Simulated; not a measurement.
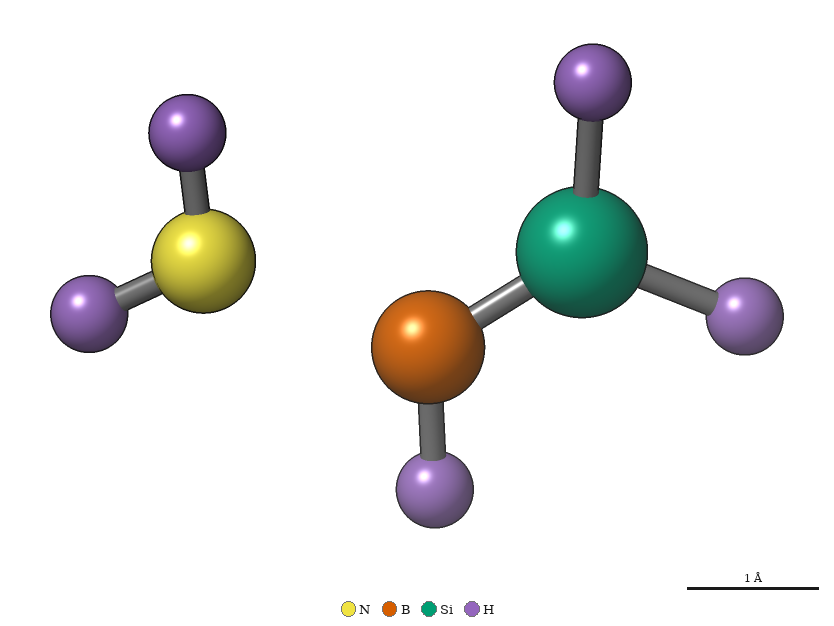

The structure as it stands in the input.

Input:

```yaml
crystal:
  periodic: [false, false, false]
  atoms:
    - {symbol: N, position_ang: [0.908732, -1.047220, 0.667380]}
    - {symbol: B, position_ang: [0.131427, 0.650732, 0.019537]}
    - {symbol: Si, position_ang: [-1.153523, 0.729183, -0.509170]}
    - {symbol: H, position_ang: [-2.010027, -0.388902, -0.689961]}
    - {symbol: H, position_ang: [-1.733740, 1.955563, -0.928383]}
    - {symbol: H, position_ang: [0.762875, 1.663508, 0.126108]}
    - {symbol: H, position_ang: [0.490246, -1.943667, 0.419084]}
    - {symbol: H, position_ang: [1.918374, -1.135407, 0.782476]}
basis:
  gaussian: {orbitals: def2-SVP}
magnetization: {spin_polarized: true, initial_magnetization: 1}
hamiltonian: {xc: pbe, dispersion: d4}
relax: {f_tol: 0.03, max_steps: 250}
```

Command:

```sh
dft run in.yaml --threads 2 --pin off --events-out ev --progress --plain --max-ram 4352MiB
```

Output (its end):

```
812 factors; their error is unknown
mean field -10113.50510387 eV, -371.6644573874 hartree, gradient 1.4e-5 eV, S^2 0.754140; 1 other end points of the search recorded, 0 dependent functions left out
the calculation of the forces begins
reference -10113.50513893 eV, -371.6644586756 hartree; 16, 15 occupied and 55, 56 virtual orbitals, 812 factors
Total energy: -10113.63198575 eV, -371.6691202103 hartree
Atom 0 at     0.969059    -0.840656     0.493986 Å, force     0.004346     0.012339     0.010885 eV/Å
Atom 1 at     0.438377     0.418291     0.170676 Å, force    -0.026225    -0.001567    -0.016266 eV/Å
Atom 2 at    -1.431327     0.679557    -0.426977 Å, force     0.006654     0.004141     0.012294 eV/Å
Atom 3 at    -2.319901    -0.462327    -0.851323 Å, force     0.004589     0.002600    -0.000753 eV/Å
Atom 4 at    -1.871289     1.971349    -1.055697 Å, force     0.004309    -0.011302     0.004375 eV/Å
Atom 5 at     1.149891     1.398931     0.303297 Å, force     0.010832    -0.001606    -0.005130 eV/Å
Atom 6 at     0.451362    -1.718345     0.429753 Å, force     0.005932    -0.001049    -0.013917 eV/Å
Atom 7 at     1.928193    -0.963010     0.823356 Å, force    -0.010437    -0.003556     0.008513 eV/Å
Dipole moment:     0.275914    -0.427737     0.132066 e Å
```

The run behind this (8 atoms in its input) took 14 s on 2 threads of Arm Neoverse V1. The host was shared, and the program was a development build.
